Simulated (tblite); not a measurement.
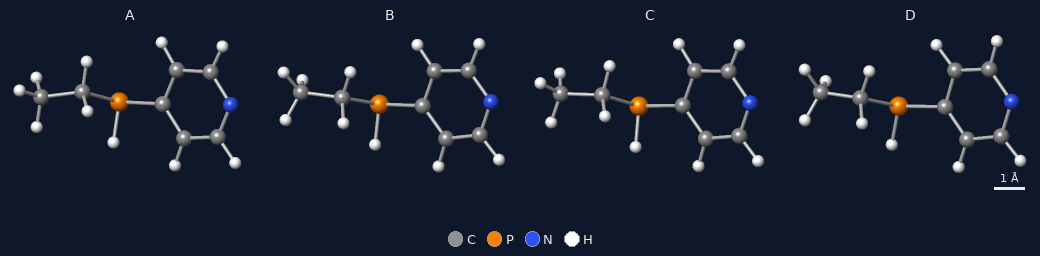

4 geometries from one relaxation of C7H10NP, in shuffled order. Style: ball-and-stick. Shown at a tilt.

The calculation used GFN2-xTB geometry optimisation, gas phase (tblite 0.8.0). 

Question: Put them in the order of the run, from the start to the converged end.

Answer: D, B, C, A. They are steps 0, 16, 36, 94, at +74.0 kJ/mol, +8.57 kJ/mol, +2.18 kJ/mol relative to the last. Over 94 geometry steps the energy falls by 74.0 kJ/mol. An H atom moves most after the best rigid fit: 0.75 Å. Largest moves by element: H 0.75 Å, C 0.25 Å, P 0.19 Å, N 0.11 Å. Among the contacts that change: H–P 1.472 → 1.402 Å, C–H 1.136 → 1.094 Å, C–N 1.357 → 1.322 Å, C–C 1.357 → 1.391 Å. Bond angles that change, for instance: C–P–H 110.1° → 94.9°, C–P–H 107.5° → 95.3°, N–C–H 122.6° → 115.5°. Groups turn about C–C by about 35°. Cost: 1.2 s on 1 thread of Arm Neoverse N1 (shared host).
